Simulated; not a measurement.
## Electronic structure of C7H12O3 (SMILES COC(=O)CC(=O)C(C)C) in real space

```yaml
atoms:
  - { symbol: C, position_ang: [-3.3174, -1.2464, 1.5140] }
  - { symbol: O, position_ang: [-2.3819, -0.1704, 1.5019] }
  - { symbol: C, position_ang: [-1.1261, -0.5125, 1.2133] }
  - { symbol: O, position_ang: [-0.7734, -1.6400, 0.9872] }
  - { symbol: C, position_ang: [-0.2204, 0.6915, 1.1791] }
  - { symbol: C, position_ang: [0.1806, 0.9848, -0.2662] }
  - { symbol: O, position_ang: [-0.3527, 1.8768, -0.8720] }
  - { symbol: C, position_ang: [1.2685, 0.1155, -0.8556] }
  - { symbol: C, position_ang: [1.1834, 0.0698, -2.3696] }
  - { symbol: C, position_ang: [2.6224, 0.6548, -0.3855] }
  - { symbol: H, position_ang: [-4.2771, -0.7999, 1.7628] }
  - { symbol: H, position_ang: [-3.0350, -1.9904, 2.2598] }
  - { symbol: H, position_ang: [-3.3600, -1.7255, 0.5352] }
  - { symbol: H, position_ang: [-0.7240, 1.5645, 1.5870] }
  - { symbol: H, position_ang: [0.6659, 0.4445, 1.7668] }
  - { symbol: H, position_ang: [1.1353, -0.8886, -0.4385] }
  - { symbol: H, position_ang: [0.2267, -0.3388, -2.7002] }
  - { symbol: H, position_ang: [1.9812, -0.5568, -2.7740] }
  - { symbol: H, position_ang: [1.2796, 1.0712, -2.7925] }
  - { symbol: H, position_ang: [2.7862, 1.6654, -0.7678] }
  - { symbol: H, position_ang: [2.7042, 0.6844, 0.7034] }
  - { symbol: H, position_ang: [3.4250, 0.0161, -0.7597] }
```

Geometry: PBE0-D4/def2-TZVP.

Theory: RKS PBE0-D4/def2-TZVPP.

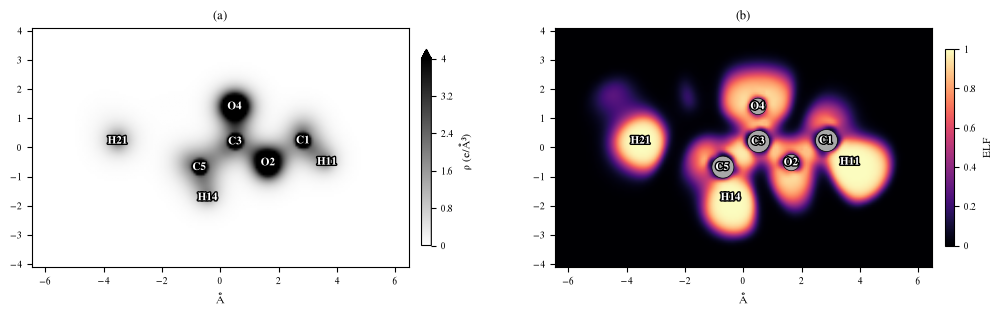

Figure 1. (a) electron density; (b) electron localisation function on the plane of atoms O2, C3 and O4. Grey discs cover the atomic cores in the ELF map.

Question: Read the bonding off the picture.

Answer:
- Atoms in the plane: C, O and H.
- C–O (1.20 Å): ρ at the midpoint is about 3.4 e/Å³; the ELF peaks at about 0.85 between the atoms; a short, multiple covalent bond.
- C–C (1.51 Å): the density is about 1.8 e/Å³ at the midpoint; the ELF peaks at about 0.95 between the atoms (localised, covalent bonding).
- C–H (1.09 Å): ρ is about 2 e/Å³ halfway; the ELF climbs to about 1 towards the hydrogen, as it does in any bond to H: a covalent bond by its length.
- C–O (1.33 Å): ρ is about 2.5 e/Å³ halfway, with its minimum of 2.1 e/Å³ about 0.5 Å from C; the ELF peaks at about 0.90 between the atoms (a shared but strongly polarised pair).
- The ELF also peaks beside O2 and O4, away from the bonds: lone-pair regions.

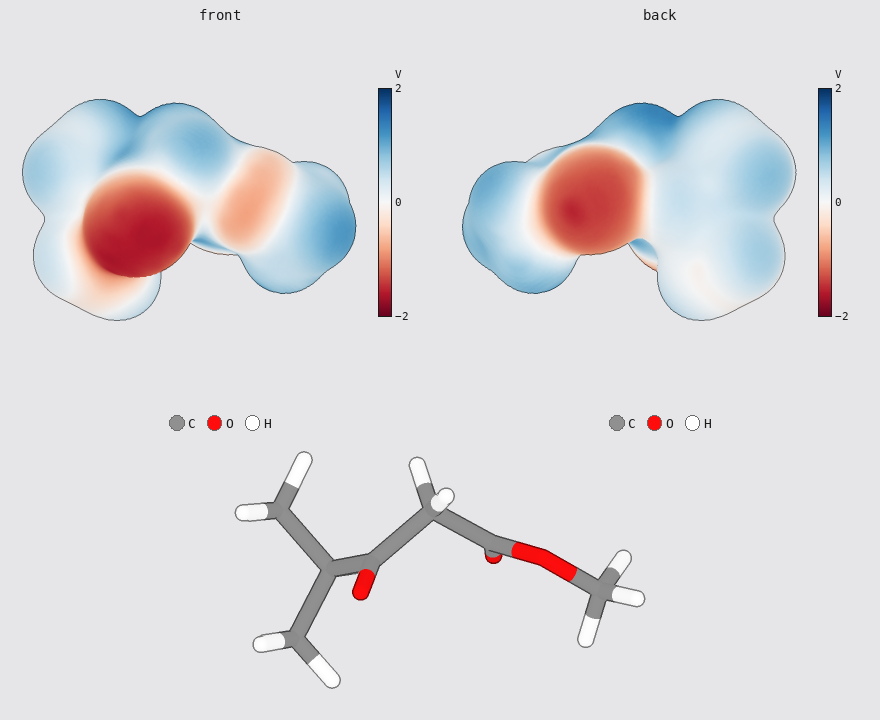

Figure 2. The electrostatic potential painted on the density surface at 0.002 e/bohr³, seen from the front and from behind; the colour scale runs from red (negative) to blue (positive). The bare structure is drawn below in the same view.

Question: Describe the electrostatic potential map.

Answer: The most negative region (about −1.6 V) lies over O7, the most positive (about +1.3 V) over H15. O7 is a likely acceptor of a hydrogen bond.

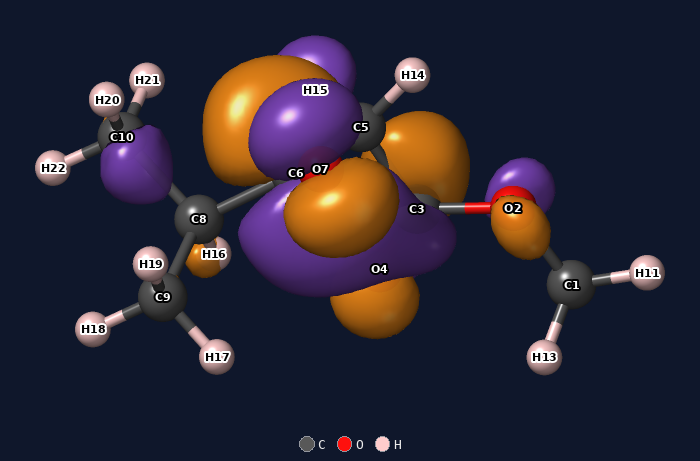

Figure 3. The LUMO at ±0.1 Å⁻³ᐟ² (orange and purple are the two phases), seen at a tilt.

Question: What is the character of this orbital?

Answer: It lies mainly on C6 (about 30 %), O7 (about 25 %), C3 (about 10 %), O4 (about 10 %) and C5 (about 5 %). Its energy is −0.82 eV.

The PBE0-D4/def2-TZVPP single point behind this (22 atoms in its input) took 3.5 s on one NVIDIA H100 GPU, with 4 threads of AMD EPYC 7R13. Command: `dft run in.yaml --threads 4 --pin off --events-out ev --progress --plain --max-ram 66560MiB --backend cuda --devices 0, --max-vram 37GiB`. The host and GPU were shared, so the time is rough. The program was a development build.
